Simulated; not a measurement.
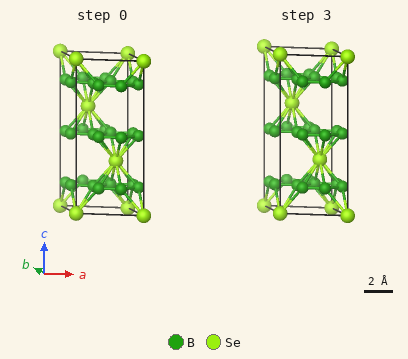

The structure of crystalline B$_{6}$Se (a generated structure, set up in R-3m) before (left) and after (right) a relaxation, at one scale.

Style: ball-and-stick. Shown: the conventional cell (3 times the calculation's cell), slightly off an axis. Lengths and directions refer to the drawn axes.

All numbers below come from DFT PBE, scalar-relativistic, plane waves, PAW. Settings: plane-wave cutoff 420 eV; k-point mesh 12 × 12 × 12; occupations gaussian; smearing width 0.1 eV; no spin polarisation; cell and atoms relaxed; force threshold 0.01 eV/Å; at most 80 steps.

### What changed between the two?

The largest moves relative to the cell, 0.005 Å, are those of B atoms. Se stays in place. The drawn cell changes as follows: a = b 5.114 → 5.101 Å (−0.3 %), c 11.238 → 11.570 Å (+3.0 %); the volume changes by +2.4 %. Near-neighbour distances that change, for instance: B–Se 2.534 → 2.570 Å, B–B 1.712 → 1.696 Å. The space group stays R-3m (No. 166). Over 2 accepted moves (3 points after the start) the energy falls by 19.7 meV per cell of the calculation. Largest force component: 0.14 eV/Å at the start, 0.0075 eV/Å at the end. The pressure goes from 0.22 to 0.04 GPa. At 1 point the geometry stayed and the basis and grid were re-selected for the new cell (energy shift of 2.1 meV per cell of the calculation at most each time).

Run time: the PBE cell relaxation behind this (7 atoms in its input) took 2 min (wall time) on one thread of Arm Neoverse V1, with a peak memory of 0.59 GiB. The command was `dft run input.yaml --threads 1 --pin off --max-ram 2560MiB --backend cpu --events-out ev --progress --plain --runs-dir out`. The host was shared with other jobs. The program was a development build.
